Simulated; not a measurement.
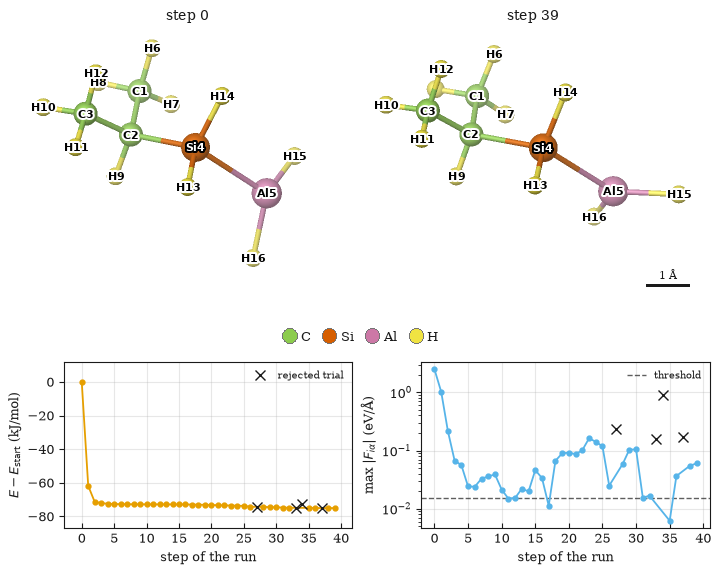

First and last geometry of a relaxation of C3H11AlSi, with the history of the run. The picture is a ball-and-stick view, seen from a free direction.

The run was meant to prepare an end point of a later path (torsion) calculation, from a guessed geometry; whether the relaxed structure still is that end point isn't judged here.

The calculation used an electronic-structure code, RKS BHLYP-D4/def2-SVP.

The input:
```yaml
crystal:
  periodic: [false, false, false]
  atoms:
    - { symbol: C, position_ang: [0.5391, 1.4029, -0.1973] }
    - { symbol: C, position_ang: [0.5468, 0.0221, 0.3501] }
    - { symbol: C, position_ang: [0.26041, 0.08208, 1.82488] }
    - { symbol: Si, position_ang: [2.15599, -0.80066, 0.12232] }
    - { symbol: Al, position_ang: [2.55842, -1.21492, -2.22677] }
    - { symbol: H, position_ang: [1.2636, 2.0968, 0.2746] }
    - { symbol: H, position_ang: [0.6929, 1.4489, -1.3026] }
    - { symbol: H, position_ang: [-0.4631, 1.9191, -0.0097] }
    - { symbol: H, position_ang: [-0.28644, -0.58215, -0.16988] }
    - { symbol: H, position_ang: [-0.77613, 0.55096, 2.00833] }
    - { symbol: H, position_ang: [0.18317, -0.95601, 2.25783] }
    - { symbol: H, position_ang: [0.98281, 0.67307, 2.39476] }
    - { symbol: H, position_ang: [2.21977, -2.11664, 0.71195] }
    - { symbol: H, position_ang: [3.27517, -0.008, 0.57025] }
    - { symbol: H, position_ang: [2.8354, 0.0466, -3.14086] }
    - { symbol: H, position_ang: [1.59374, -2.30203, -2.95283] }
basis:
  gaussian: { orbitals: def2-SVP }
hamiltonian:
  xc: { name: BHLYP }
  dispersion: d4
relax:
  f_tol: 0.015
  max_steps: 40
```

Command:
```bash
dft run input.yaml --threads 2 --pin off --max-ram 3072MiB --backend cpu --events-out ev --progress --plain --runs-dir out
```

Read the history and describe the run.

The relaxation stopped without meeting its thresholds, so the last structure isn't shown to be converged. It used up its limit of 40 steps. The atom that moves furthest after the best rigid fit is H15 (1.83 Å). By element the largest moves are H 1.83 Å, C 0.24 Å, Al 0.24 Å, Si 0.12 Å. Near-neighbour distances that change, for instance: C2–Si4 1.822 → 1.903 Å, C2–H9 1.153 → 1.098 Å, Si4–H13 1.443 → 1.492 Å, C1–H8 1.143 → 1.096 Å. Among the angles between lasting bonds that change: Al5–Si4–H13 103.5° → 109.3°, H15–Al5–H16 112.3° → 118.1°, C2–Si4–H14 113.5° → 108.6°. After 35 accepted moves (39 points after the start) the energy has fallen by 75.0 kJ/mol. The largest force component goes from 2.5 to 0.06 eV/Å. The line search rejected the trial steps at points 27, 33, 34, 37 of the run, counted from 0. The forces were under the threshold at step 11 (counted from 0), but the run went on from there. The run took 2.9 min on 2 threads of Arm Neoverse V2, with other jobs on the host, peak memory 0.34 GiB.
